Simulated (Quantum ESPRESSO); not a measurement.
# Bands of InS along high-symmetry lines

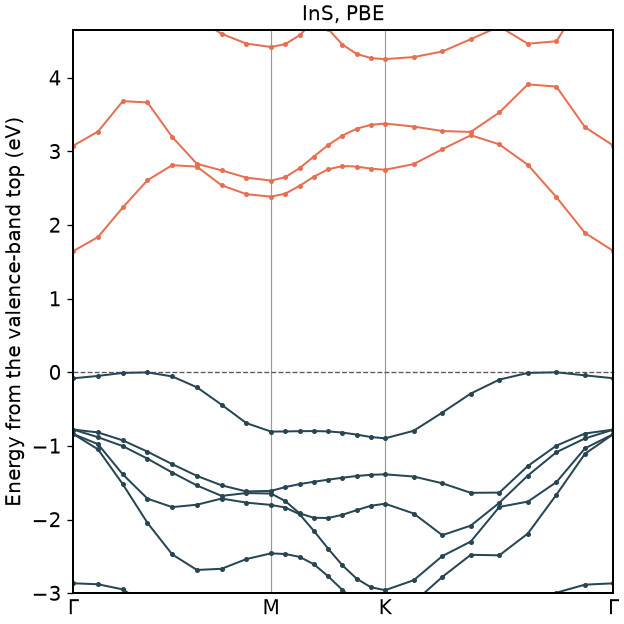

A single layer of InS with a hexagonal cell, 5.2 Å from its lowest to its highest nuclei, a = 3.925 Å in the plane. The bands below were computed with PBE in Quantum ESPRESSO (a plane-wave cutoff of 1088 eV). Dots are the computed points. Zero is the top of the valence band.

Along this path the valence-band top lies between Γ and K (about 25 % of the way from Γ) and the conduction-band bottom at Γ. The gap between them is 1.65 eV and indirect; the smallest vertical gap is 1.73 eV, at Γ. Another maximum, between Γ and M (about 38 % of the way from Γ), lies only 1 meV lower. PBE as a rule gives too small a gap, so the measured one is probably larger. Spin–orbit coupling is left out.

| point | highest filled (eV) | lowest empty (eV) | difference (eV) |
| --- | --- | --- | --- |
| Γ | −0.08 | 1.65 | 1.73 |
| M | −0.81 | 2.39 | 3.19 |
| K | −0.90 | 2.75 | 3.65 |

Wall times in the study that this comes from, which may hold more runs than are used here (Quantum ESPRESSO's pw.x, PBE, InS, 4 atoms, cutoff 80 Ry), all on 8 MPI ranks of Arm Neoverse V2, shared host:

| run | k-mesh | wall time |
| --- | --- | --- |
| SCF | 9×9×1 | 37 s |
| bands at fixed density | – | 19 s |

Each time is that of one step. Some steps read the files of earlier runs, which need not all be listed here.

[This study's Quantum ESPRESSO runs used version 7.5.]
